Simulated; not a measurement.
**CaGa7: a trial structure relaxed**

The task: take a trial cell of CaGa7 to zero force and stress.

Program: an electronic-structure code. Level of theory: DFT PBE, scalar-relativistic, plane waves, PAW. These are calculated values, not measurements.

## 1. The starting structure

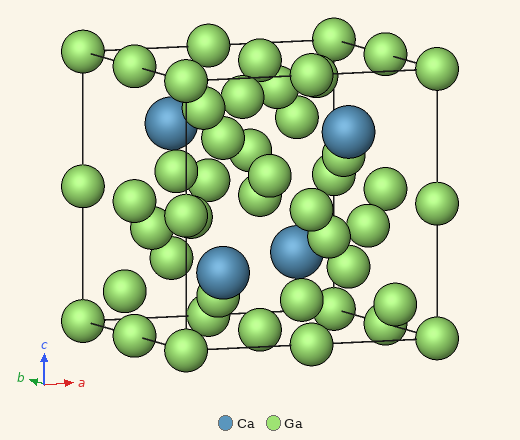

Start, viewed slightly off an axis; calcium blue, gallium green. Atoms on the faces are drawn again on the opposite ones. The cell drawn here is the conventional one.

Coordinates:

```cif
data_structure
_symmetry_space_group_name_H-M 'P 1'
_symmetry_Int_Tables_number 1
_cell_length_a 6.2775
_cell_length_b 6.2775
_cell_length_c 6.2775
_cell_angle_alpha 60.000
_cell_angle_beta 60.000
_cell_angle_gamma 60.000
_cell_volume 174.92
loop_
_atom_site_label
_atom_site_type_symbol
_atom_site_fract_x
_atom_site_fract_y
_atom_site_fract_z
_atom_site_occupancy
Ca1 Ca 0.75000 0.75000 0.75000 1
Ga1 Ga 0.11813 0.11813 0.11813 1
Ga2 Ga 0.11813 0.11813 0.64560 1
Ga3 Ga 0.11813 0.64560 0.11813 1
Ga4 Ga 0.64560 0.11813 0.11813 1
Ga5 Ga 0.00000 0.00000 0.00000 1
Ga6 Ga 0.50000 0.50000 0.50000 1
Ga7 Ga 0.25000 0.25000 0.25000 1
```

The cell is invented: random cell by space group and Wyckoff sites (F-43m, No. 216). The dimensions are guesses.

## 2. A first look at the guess

The input, input.yaml:

```yaml
crystal:
  lattice:
    - [0.0, 4.43883621, 4.43883621]
    - [4.43883621, 0.0, 4.43883621]
    - [4.43883621, 4.43883621, 0.0]
  atoms:
    - { symbol: Ca, position: [0.75, 0.75, 0.75] }
    - { symbol: Ga, position: [0.11813359, 0.11813359, 0.11813359] }
    - { symbol: Ga, position: [0.11813359, 0.11813359, 0.64559923] }
    - { symbol: Ga, position: [0.11813359, 0.64559923, 0.11813359] }
    - { symbol: Ga, position: [0.64559923, 0.11813359, 0.11813359] }
    - { symbol: Ga, position: [0.0, 0.0, 0.0] }
    - { symbol: Ga, position: [0.5, 0.5, 0.5] }
    - { symbol: Ga, position: [0.25, 0.25, 0.25] }
basis:
  ecutwfc: 420
kpoints:
  mp_grid: { grid: [4, 4, 4] }
hamiltonian:
  xc: pbe
scf:
  occupations: { method: gaussian, width: 0.1 }
  lower_state_search: "off"
output:
  forces: true
  stress: true
  eigenvalues: true
```

Launch:

```bash
> dft run input.yaml --threads 1 --pin off --max-ram 2560MiB --backend cpu --events-out ev --progress --plain --runs-dir out
```

Output, shortened:

```text
[...]
SCF converged after 10 iterations
Free energy (F): -28279.534592 eV
[...]
E sigma→0 (E₀):  -28279.517778 eV
Entropy (-TS):   -0.033627 eV (-4.203 meV/atom)
Fermi energy:    8.559980 eV
[...]
--- Forces (eV/Å), atoms counted from 1 ---
  atom   1  Ca     0.00000000     0.00000000     0.00000000
  atom   2  Ga     5.09755757     5.09755757     5.09755757
  atom   3  Ga    -5.09755757    -5.09755757     5.09755757
  atom   4  Ga    -5.09755757     5.09755757    -5.09755757
  atom   5  Ga     5.09755757    -5.09755757    -5.09755757
  atom   6  Ga     0.00000000    -0.00000000     0.00000000
  atom   7  Ga     0.00000000     0.00000000    -0.00000000
  atom   8  Ga    -0.00000000     0.00000000     0.00000000
[...]
--- Stress (GPa, compression-positive) ---
       46.122201       0.000000       0.000000
        0.000000      46.122201      -0.000000
        0.000000      -0.000000      46.122201
  P = ⅓ Tr σ = 46.1222 GPa (461.222 kbar)
--- Band table (eV; the first three rows and the last of 8) ---
[...]
```

Wall time 17 s (1 thread of Arm Neoverse N1, shared host); peak memory 0.39 GiB.

Read-out: pressure 46.1 GPa, largest force 8.83 eV/Å, gap on this mesh none (metal). A cheap, loose relaxation comes first.

(Continued in part 2 of 3.)
